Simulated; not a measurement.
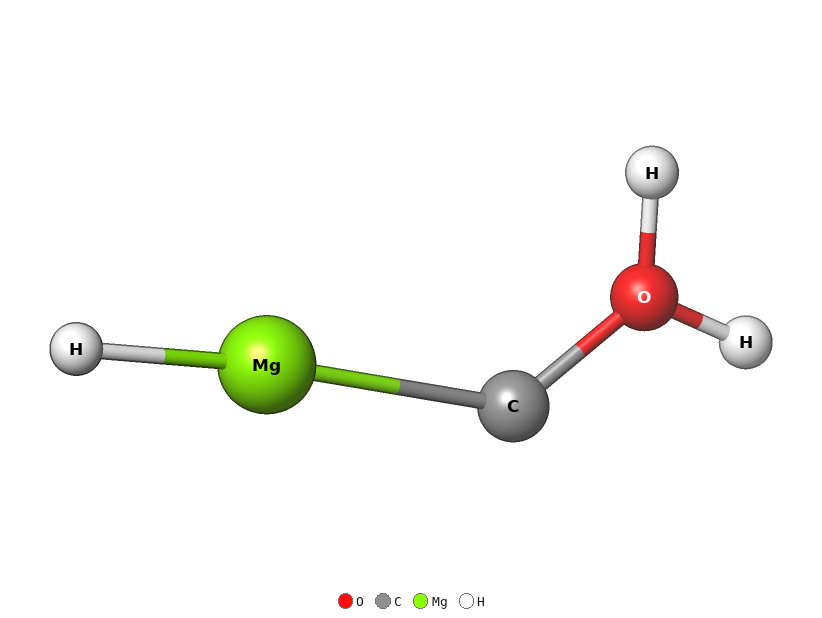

The species has charge +1 and is a spin singlet. Computed geometry: PBE0-D4/def2-TZVP optimisation. No frequency run is at hand to confirm it as a minimum. Properties computed with RKS PBE0-D4/def2-TZVPP.

Predict the main results.

The species is CH3MgO(+).
- HOMO energy (Kohn–Sham orbital): −11.25 eV
- LUMO energy (Kohn–Sham orbital): −8.15 eV
- HOMO–LUMO gap: 3.09 eV

Timing: the PBE0-D4/def2-TZVPP run behind this (6 atoms in its input) took 1.5 s of wall time on 2 threads of Intel Xeon Platinum 8259CL. The host was shared, so the time is rough. The program was a development build.
